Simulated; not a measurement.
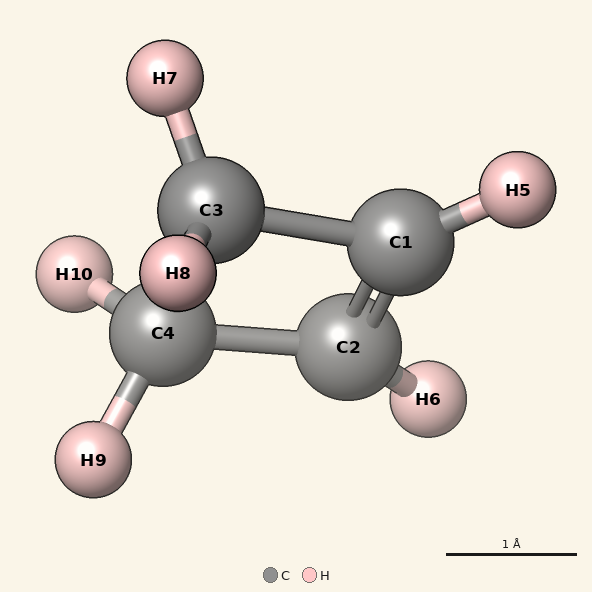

Simulated data, not a measurement (program: the program).

Orthographic view. Depth is shown by fading: the farther an atom, the more it takes the colour of the background. Geometry: a fixed input geometry, not necessarily a minimum.

Write a Z-matrix (Å, degrees) in the order of the atom numbers, with these reference atoms: 2 to 1; 3 to 1, 2; 4 to 2, 1, 3; 5 to 1, 2, 4; 6 to 2, 1, 5; 7 to 3, 1, 5; 8 to 3, 7, 1; 9 to 4, 2, 6; 10 to 4, 9, 2.

```
C  
C    1   1.400
C    1   1.554   2    92.4
C    2   1.462   1    95.7   3    -0.1
H    1   1.051   2   136.4   4  -173.8
H    2   1.065   1   126.8   5    -0.5
H    3   1.081   1   117.2   5    56.1
H    3   1.094   7   110.8   1   132.9
H    4   1.146   2   115.9   6    70.1
H    4   1.091   9   102.1   2   134.4
```
